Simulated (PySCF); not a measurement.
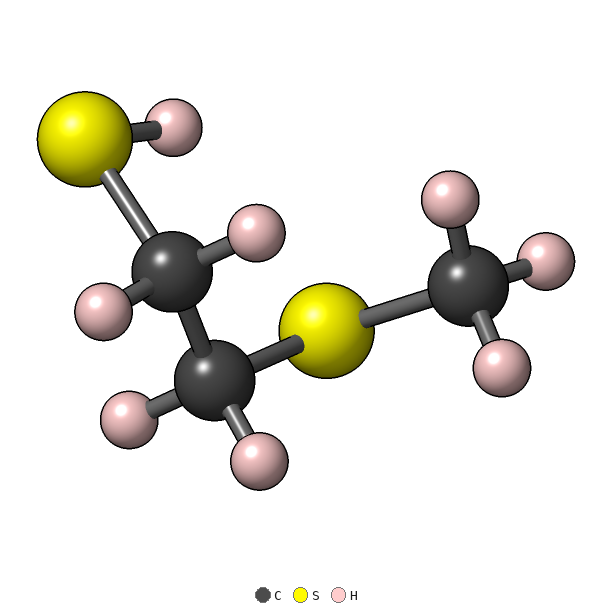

Source: calculation with PySCF.

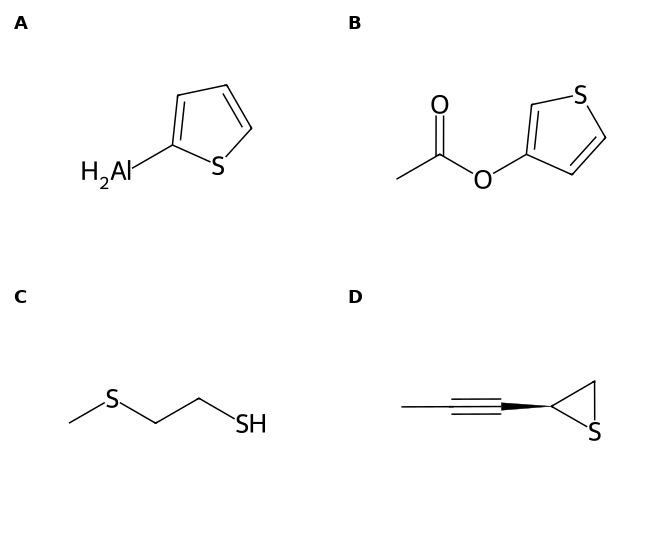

Question: The first picture shows one of the molecules drawn in the second. Which?

Answer: C, `CSCCS`.

Time and hardware: 4 timed runs behind this (inputs of 11 to 15 atoms) needed 18 s to 2.1 min of wall time each, on one thread (processor not recorded).
